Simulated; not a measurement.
# Decaying states in the gap of LuAsO3, part 4 of 4

A new crystal, LuAsO3: structure, gap and complex bands. It is built by putting As for Bi in the LuBiO3 structure of space group R3c, with the volume rescaled by atomic radii. The parent structure comes from the Materials Project.

r2SCAN DFT, plane waves, PAW files (the session's first sound run).

So far, gap on the k-mesh (eV): step 3 (band edges, r2SCAN) 4.62; step 7 (band edges at another level, cutoff 420 eV, PBEsol) 4.19; step 8 (complex bands at another level, cutoff 420 eV, PBEsol) 4.19; step 9 (a check of the settings: output.transmission.temperature = 77.0, r2SCAN) 4.62.

The structure was built from a prototype and need not be the compound's stable phase.

### 10. The same cell, other settings

This step: r2SCAN DFT, plane waves, PAW files; complex bands by layer matching along the plane's normal; changed: output.transmission.temperature = 900.0, output.transmission.e_range = [-3, 3], output.transmission.de = 0.05.

This run repeats an earlier one, its twin (the complex run, plane (101)), with three settings changed (output.transmission.e_range, output.transmission.de, output.transmission.temperature; files written aside). It is meant to test what the energy window and step decide and how the leads' temperature enters. Where the input is shown as a difference, that is against the step before, not the twin.

input.yaml reads:

```yaml
crystal:
  lattice:
    - [6.344347124, 0.0, 0.0]
    - [2.81189755, 5.269965886, 0.0]
    - [2.81189755, 1.884810361, 4.921385002]
  atoms:
    - { symbol: Lu, position: [0.3410548381, 0.2196483873, 0.2196483873] }
    - { symbol: Lu, position: [0.8410548381, 0.7196483873, 0.7196483873] }
    - { symbol: As, position: [0.8748354145, 0.0417215285, 0.0417215285] }
    - { symbol: As, position: [0.3748354145, 0.5417215285, 0.5417215285] }
    - { symbol: O, position: [0.6829599159, 0.9624349194, 0.3920677916] }
    - { symbol: O, position: [0.1829599159, 0.8920677916, 0.4624349194] }
    - { symbol: O, position: [0.1829599159, 0.4625373731, 0.8920677916] }
    - { symbol: O, position: [0.6829599159, 0.9625373731, 0.9624349194] }
    - { symbol: O, position: [0.6829599159, 0.3920677916, 0.9625373731] }
    - { symbol: O, position: [0.1829599159, 0.4624349194, 0.4625373731] }
kpoints:
  mp_grid: { grid: [6, 6, 6] }
scf:
  occupations: { method: fixed }
hamiltonian:
  xc: r2scan
output:
  eigenvalues: true
  transmission:
    leads: [[0, 0]]
    kpoints: [[0.0, 0.0], [-0.5, 0.0]]
    e_range: [-3, 3]
    de: 0.05
    temperature: 900.0
```

Launch:

```
$ dft run input.yaml --threads 2 --pin off --max-ram 4096MiB --backend cpu --events-out ev --progress --plain --runs-dir out
```

Numbers of over 12 decimals in the logs are rounded to 6 here.

The log of the run:

```text
[...]
Crystal: 10 atoms, lattice volume = 164.544 Å³
Basis set: ecut = 500 eV, 4165 PW (Γ), exchange–correlation on 192×180×180 points (64 copies of the dense FFT grid, shifted against one another)
Bands: 70, of which v1, the nominal top of the filled ones, is band 58 counted from 1 (57 counted from 0)
Symmetry: 6 space group operations
[...]
k-points: 32 of 216 (time reversal used)
[...]
SCF iter   1: F=—  HF=-42637.962135 eV  |F-HF|=—  |Δ(HF+E_count)|=         —  Δρ=8.43e-3  dr2=8.12e-2  dr2_τ=4.63e-1  ethr=1.77e-3  ⟨swp⟩=4.8  Hψ=7927  notcnv=0  defer=293
[...]
SCF iter   9: F=-42638.113117 eV  HF=-42638.113117 eV  |F-HF|=2.41e-9  |Δ(HF+E_count)|=   3.68e-8  Δρ=4.55e-6  dr2=3.57e-8  dr2_τ=3.21e-9  ethr=8.62e-11  ⟨swp⟩=9.9  Hψ=9772  notcnv=0
SCF 1 converged in 9 iterations: F = -42638.113117 eV  dr2 = 3.57e-8
[...]
transmission: 9 of 18 steps passed
transmission: 18 of 18 steps passed
Second SCF, for the conductance: iteration 1, dr2 3.184e-8 eV
Second SCF, for the conductance: iteration 2, dr2 1.047e-8 eV
transmission: 9 of 18 steps passed
transmission: 18 of 18 steps passed
SCF converged after 9 iterations
Free energy (F): -42638.113117 eV
[...]
Internal energy: -42638.113117 eV  (E = F + TS)
E sigma→0 (E₀):  -42638.113117 eV
Fermi energy:    6.386882 eV
[...]
--- Band table (eV; the first three rows and the last of 32) ---
  k-point 0: bands = [... 54 lower, 5.7558, 5.7969, 5.9872, 6.3218, 11.8757, 11.8757, 12.8942, 13.3822, ... 8 higher]
  k-point 1: bands = [... 54 lower, 5.9009, 5.9330, 6.0611, 6.2341, 11.7032, 11.9999, 12.8226, 13.1457, ... 8 higher]
  k-point 2: bands = [... 54 lower, 5.7589, 6.0247, 6.1953, 6.2928, 11.5605, 12.2141, 12.3085, 13.0158, ... 8 higher]
  k-point 31: bands = [... 54 lower, 6.0860, 6.0860, 6.1429, 6.1429, 12.0295, 12.0295, 12.3309, 12.3309, ... 8 higher]
--- Transmission ---
  basis      : 351 plane waves across, 9 finite elements along
  points     : 2, as listed
  filling    : by a second SCF (2 iterations) under fermi_dirac of width 0.077556 eV on a mesh of 6 x 6 x 12, whose Fermi level is 8.804805 eV
[...]
crystal 0  : Lu2O6As2, at the sites [0, 0], period 4.9214 Å: whole cells are its period
[...]
channels       : 0.000000e0 a spin
    conductance    : 6.6640e0 S/m² at 900 K; may be off by some 0.1 % by where its bands' edges are placed
    slowest decay  : 0.5949 /Å at (0.0000, 0.0000)
```

It took 38 min on 2 threads of Arm Neoverse V1, shared host; peak memory 2.1 GiB; 64 min of CPU time.

This step gave:

```yaml
level_to_which_the_leads_are_filled: 0 eV from the Fermi level
decay_constant_at_the_filling_level_zone_centre: 0.5949 Å⁻¹
decay_constant_at_the_filling_level_slowest_listed_point: 0.5949 Å⁻¹
```

K parallel (0, 0); values up to 1.5 1/Å, a degenerate pair printed once or twice; energies at which all values exceed this have no row. Im kz of the slowest decaying states against energy, zero at the Fermi level of the second SCF:

| energy (eV) | decay 1 (Å⁻¹) | decay 2 (Å⁻¹) | decay 3 (Å⁻¹) | decay 4 (Å⁻¹) |
| --- | --- | --- | --- | --- |
| -5.018 | 0.338 | 0.346 | 0.388 | 0.798 |
| -4.518 | 0.230 | 0.463 | 0.533 | 0.556 |
| -4.018 | 0.122 | 0.130 | 0.378 | 0.653 |
| -3.518 | 0.218 | 0.317 | 0.332 | 0.445 |
| -3.018 | 0.0535 | 0.167 | 0.455 | 0.606 |
| -2.518 | 0.412 | 0.559 | 0.730 | 0.738 |
| -2.018 | 0.382 | 0.426 | 0.541 | 0.625 |
| -1.518 | 0.501 | 0.560 | 0.613 | 0.670 |
| -1.018 | 0.555 | 0.638 | 0.661 | 0.702 |
| -0.518 | 0.582 | 0.688 | 0.693 | 0.726 |
| -0.018 | 0.595 | 0.715 | 0.720 | 0.725 |
| 0.482 | 0.596 | 0.703 | 0.732 | 0.739 |

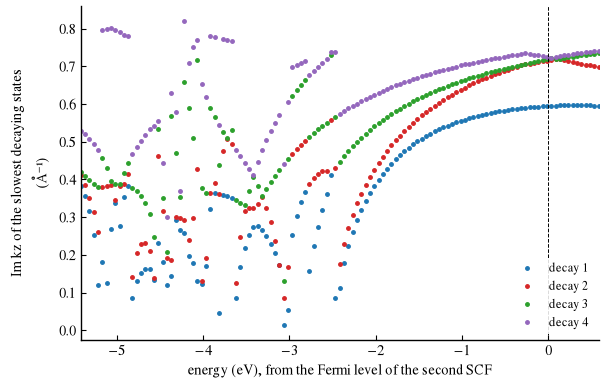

Im kz of the slowest decaying states, plotted against energy.

K parallel (-0.5, 0); values up to 1.5 1/Å, a degenerate pair printed once or twice; energies at which all values exceed this have no row. Im kz of the slowest decaying states against energy, zero at the Fermi level of the second SCF:

| energy (eV) | decay 1 (Å⁻¹) | decay 2 (Å⁻¹) | decay 3 (Å⁻¹) | decay 4 (Å⁻¹) |
| --- | --- | --- | --- | --- |
| -5.02 | 0.519 | 0.590 | 0.661 | 0.756 |
| -4.02 | 0.121 | 0.278 | 0.288 | 0.391 |
| -3.02 | 0.0995 | 0.175 | 0.402 | 0.498 |
| -2.02 | 0.436 | 0.613 | 0.626 | 0.658 |
| -1.02 | 0.575 | 0.661 | 0.736 | 0.736 |
| -0.02 | 0.623 | 0.630 | 0.632 | 0.779 |

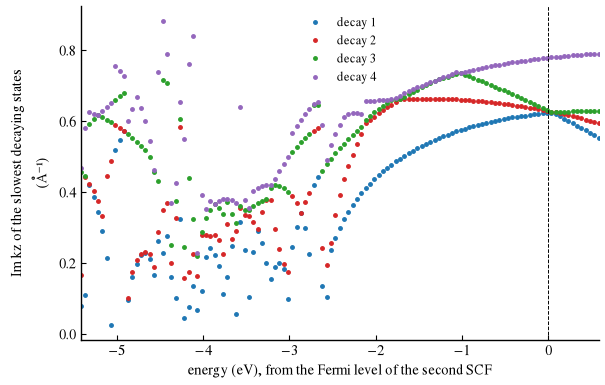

Im kz of the slowest decaying states, plotted against energy.

The filling level or the zero moved, so the decay constant is read at -0.02 eV here and at +2.25 eV in the twin, and the two can't be compared directly.

### 11. What came out

```json
{
  "band gap": "4.62 eV",
  "least decay constant at mid-gap, normal to (101)": "0.592 Å⁻¹",
  "least decay constant at mid-gap, normal to (001)": "0.521 Å⁻¹",
  "least decay constant on a mesh, normal to (101)": "0.583 Å⁻¹",
  "least decay constant, PBEsol": "0.569 Å⁻¹"
}
```

**Reading.** With r2SCAN, the slowest decay at the wavevectors tried is κ = 0.521 Å⁻¹, normal to (001). Through such a film the transmission near mid-gap falls as exp(−2κd), a factor of ten every 2.2 Å. The directions tried decay at nearly the same rate. A free electron under a barrier of half the gap would need a mass of 0.45 mₑ to decay at this rate. With PBEsol the gap goes from 4.62 to 4.19 eV and the decay constant, over the first 2 listed wavevectors, from 0.592 to 0.569 Å⁻¹. The compound is made up by substitution; its stability against other phases and against distortions of the cell's symmetry was not tested. r2SCAN still narrows gaps, if less than LDA and GGA do, so real decay constants are likely larger.

[Logs are printed without paths, hosts, clocks, repeated set-up lines and the standing remarks that a program may print on its own settings, such as how far it seeks lower states.]

[Hosts, paths, dates, database ids (printed as entryN), source tags and the programs' standing remarks are cut or masked in the printed files.]

[New means built here by substitution; the compound itself may be known and measured.]
